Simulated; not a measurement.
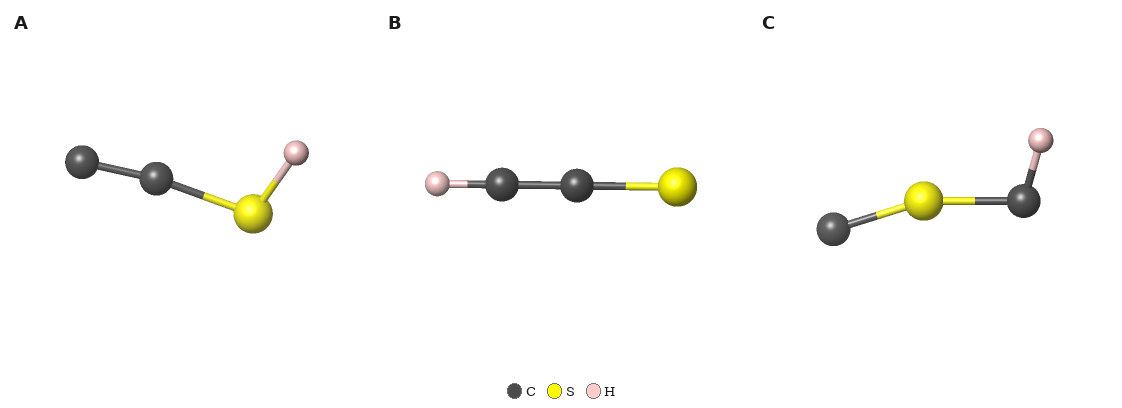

3 stationary structures of one formula. The species has charge −1 and is a spin singlet. Geometries: PBE-D4/def2-SVPD. Electronic energies: PBE-D4/def2-SVPD, without zero-point energy. No frequency run is at hand to confirm each as a minimum.

Which structure is the most stable?

B is lowest (C∞v); A lies 188.5 kJ/mol above it, C lies 483.5 kJ/mol above it.

Run times: 3 timed runs behind this (inputs of 4 atoms) took 3.6 to 14 s of wall time each, on 2 threads of Arm Neoverse V2. The hosts were shared, so the times are rough. The program was a development build.
